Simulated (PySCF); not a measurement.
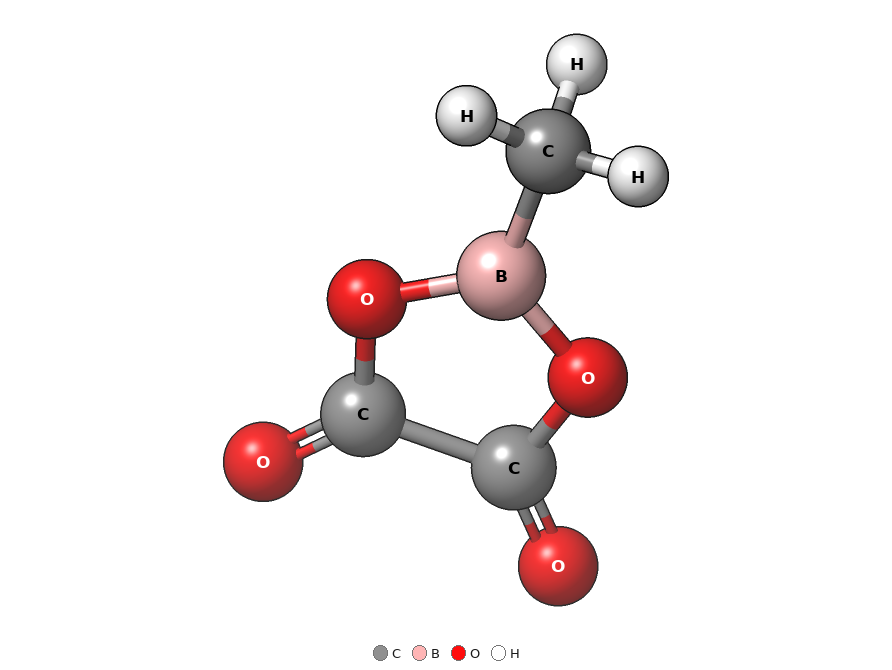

Computed geometry: GFN2-xTB optimisation. No frequency run is at hand to confirm it as a minimum. Level of theory: B3LYP/def2-SVPD, gas phase (PySCF 2.14.0). Excitations: vertical, linear response.

### Estimate the lowest vertical singlet excitation.

3.79 eV.

### What is the brightest of the 8 lowest singlets?

7.38 eV.

### What is the dipole moment?

4.29 D.

### Estimate the mean static polarisability.

58.3 bohr³.

The geometry is semi-empirical. Around B such bond lengths and angles can be off by a tenth of an ångström or more and by several degrees, and values that hang on the shape move with them.

Run time: the TDDFT B3LYP/def2-SVPD run behind this (11 atoms in its input) took 27 s (wall time) on one thread of Arm Neoverse V1, with a peak memory of 0.82 GiB. The host was shared, so the time is rough.
